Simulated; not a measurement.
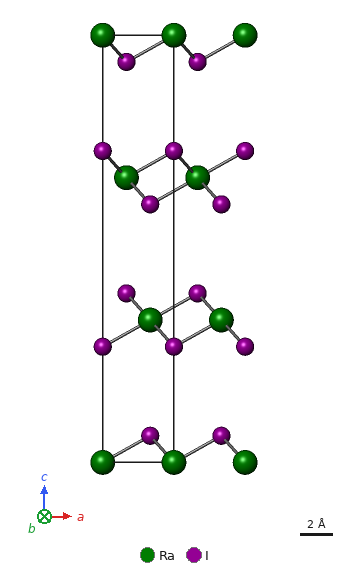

This is the input geometry for a relaxation of a crystal of RaI2 (built on the CdCl2 type). A ball-and-stick model of the conventional cell (3 times the calculation's cell), repeated 2 × 1 × 1 with one cell outlined, seen along the b axis. Lengths and directions refer to the drawn axes.

Case: volume × 0.980.

All numbers below come from DFT PBEsol, scalar-relativistic, plane waves, PAW.

Input
```yaml
crystal:
  lattice:
    - [2.6338045423, 1.5206277615, 9.1234113977]
    - [-2.6338045423, 1.5206277615, 9.1234113977]
    - [0.0, -3.041255523, 9.1234113977]
  atoms:
    - { symbol: Ra, position: [0.0, 0.0, 0.0] }
    - { symbol: I, position: [0.2709148206, 0.2709148206, 0.2709148206] }
    - { symbol: I, position: [0.7290851794, 0.7290851794, 0.7290851794] }
basis:
  ecutwfc: 600
  ecutrho_ratio: 5
kpoints:
  mp_grid: { grid: [6, 6, 6] }
hamiltonian:
  xc: pbesol
scf:
  occupations: { method: gaussian, width: 0.05 }
output:
  forces: true
  stress: true
  eigenvalues: true
relax:
  f_tol: 0.01
  max_steps: 40
  cell: { stress_tol: 0.1, fix: [volume] }
```

> Where does the relaxation end?

The largest moves relative to the cell, 0.034 Å, are those of I2 and I3. I3 goes along +c. Ra stays in place. The drawn cell changes at constant volume: a = b 5.268 → 5.272 Å (+0.1 %), c 27.370 → 27.324 Å (−0.2 %). Some distances before and after: Ra1–I2 3.488 → 3.506 Å. The space group stays R-3m (No. 166). The energy falls by 0.8 meV per atom in 2 accepted moves (3 points after the start). The largest force component goes from 0.068 to 0.00021 eV/Å. The pressure goes from 0.18 to −0.01 GPa. At 1 point the geometry stayed and the basis and grid were re-selected for the new cell (energy shift of less than 0.05 meV per atom at most each time).

The structure at the end:

```
Ra I
1.0
     2.63601    1.52190    9.10814
    -2.63601    1.52190    9.10814
     0.00000   -3.04380    9.10814
Ra I
1 2
Direct
  0.00000 0.00000 0.00000
  0.26966 0.26966 0.26966
  0.73034 0.73034 0.73034
```

The PBEsol fixed-volume relaxation behind this (3 atoms in its input) took 54 s of wall time on 4 threads (processor not recorded). The program was a development build.
